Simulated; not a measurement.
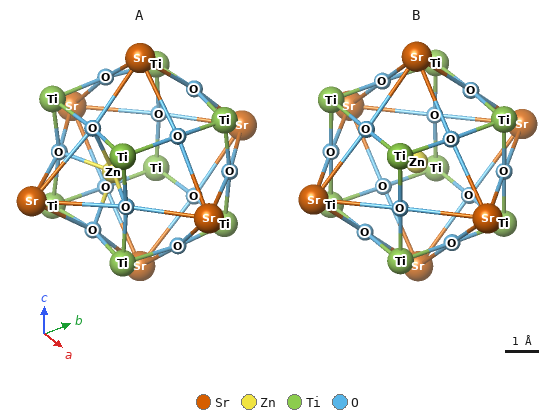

Two geometries of a defect cell of composition Sr$_{26}$ZnTi$_{27}$O$_{81}$ (cell charge +1), drawn at one scale. One is the start of a relaxation, the other its converged end. Style: ball-and-stick. Shown: the atoms within 4.2 Å of the atom that moves most (axes of the cell of the calculation (origin shifted)), from a free direction.

Theory: DFT, PBEsol, PAW, plane waves. (plane-wave cutoff 420 eV; k-point mesh 1 × 1 × 1; mesh shifted by (0.25, 0.25, 0.25); collinear spin; atoms relaxed in a fixed cell; force threshold 0.03 eV/Å; at most 80 steps)

Which one is relaxed?

Structure A is the relaxed one. The atoms of the start lie slightly off their symmetric places, so part of the fall in energy undoes that. The Zn atom moves most: 1.00 Å along −b. By element the largest moves are Zn 1.00 Å, Sr 0.18 Å, O 0.18 Å, Ti 0.10 Å. The cell doesn't change. Some distances before and after: Sr–Zn 3.870 → 3.050 Å, O–Zn 2.726 → 2.040 Å, O–Zn 2.710 → 2.051 Å, O–Sr 2.720 → 2.952 Å. New bonds form, among them: O–Zn (2.71 → 2.05 Å), O–Zn (2.72 → 2.04 Å), O–Zn (2.72 → 2.05 Å), O–Zn (2.73 → 2.04 Å). Over 12 geometry steps the energy falls by 2.105 eV per cell of the calculation. Largest force component: 1.6 eV/Å at the start, 0.015 eV/Å at the end.

Limits of the set-up: the cell is charged, on a uniform background, and energies carry no finite-size correction.

The PBEsol relaxation behind this (135 atoms in its input) took 60 s of wall time on one NVIDIA GB300 GPU, with 8 threads of Arm Neoverse V2. The command was `dft run in.yaml --threads 8 --pin off --max-ram 118750MiB --runs-dir r --events-out ev --progress --plain --backend cuda --devices 0,`. The host was shared, so the time is rough. The program was a development build.
